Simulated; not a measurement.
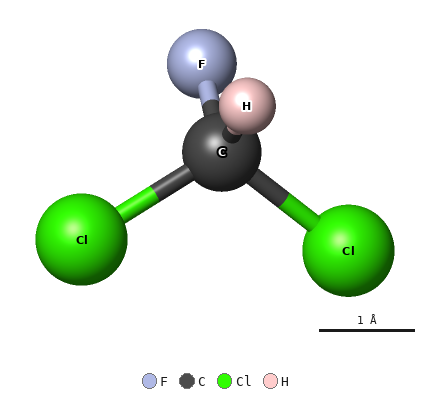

Figure 1. The structure as given in the input (ball-and-stick view, seen at a tilt).

Single-point calculation, with input and output: CHCl₂F

CHCl₂F, multiplicity 3, computed with RPA (PBE)/def2-SVPD, UKS.

The geometry is that of the parent species in another charge or spin state. The geometry comes from this level: PBE0-D4/def2-TZVP.

The program's output:
```
Functional definition: PBE
  name "PBE"
  parameter kappa = 0.804
  parameter beta = 0.06672455060314922
  exchange = pbe_x(kappa = kappa, mu = beta*pi^2/3)
  correlation = pbe_c(beta = beta)
2035 factors; integrals over basis functions are off by at most 3.6e-9 eV
mean field evaluation 1: about -28782.6052 eV, gradient 2.3e1 eV
mean field evaluation 2: about -28782.6024 eV, gradient 2.3e1 eV
mean field evaluation 4: about -28784.0366 eV, gradient 1.4e1 eV
mean field evaluation 8: about -28784.8166 eV, gradient 2.4e0 eV
mean field evaluation 16: about -28784.8616 eV, gradient 2.8e-4 eV
mean field evaluation 32: about -28784.3186 eV, gradient 4.0e0 eV
mean field evaluation 64: about -28784.7195 eV, gradient 1.8e0 eV
mean field evaluation 96: about -28784.5574 eV, gradient 9.1e-1 eV
mean field evaluation 128: about -28780.1052 eV, gradient 1.8e1 eV
mean field -28784.86157801 eV, -1057.8241519118 hartree, gradient 3.7e-8 eV, S^2 2.002646; 12 other end points of the search recorded, 0 dependent functions left out
12 core orbitals not correlated: weight in the atoms' cores, before any rotation towards them, 1.000 or more for the frozen orbitals, at most 0.000 for the correlated occupied ones
reference -28739.81305819 eV, -1056.1686493436 hartree; 14, 12 occupied and 79, 81 virtual orbitals, 2035 factors
Total energy: -28767.43490587 eV, -1057.1837335231 hartree
```

This output came from the following input.

Input file:
```yaml
crystal:
  periodic: [false, false, false]
  atoms:
    - {symbol: F, position_ang: [-0.590600, 0.132500, 1.230400]}
    - {symbol: C, position_ang: [0.006400, 0.099400, 0.030700]}
    - {symbol: Cl, position_ang: [1.459900, -0.886800, 0.126900]}
    - {symbol: Cl, position_ang: [-1.120400, -0.525200, -1.167100]}
    - {symbol: H, position_ang: [0.294600, 1.106400, -0.262500]}
basis:
  gaussian:
    orbitals: def2-SVPD
magnetization:
  spin_polarized: true
  initial_magnetization: 2
hamiltonian:
  xc: pbe
correlation:
  method: rpa
  frozen_orbitals: {C: 1, Cl: 5, F: 1, H: 0}
accuracy: high
```

Launched with:
```bash
dft run molecule.yaml --threads 1 --pin off --max-ram 3480MiB --events-out events.jsonl --progress --plain --runs-dir runs
```

Summary:

- outcome: converged
- total energy: −1057.183734 hartree
- SCF energy: −1057.824152 hartree
- correlation energy: −1.015084 hartree
- basis functions: 105
- ⟨S²⟩: 2.003
- SCF solution under orbital rotations: stable
- hardware: 1 thread of Arm Neoverse V2, 24 GiB of memory available, shared host
- wall time: 38 s
- peak memory: 0.52 GiB
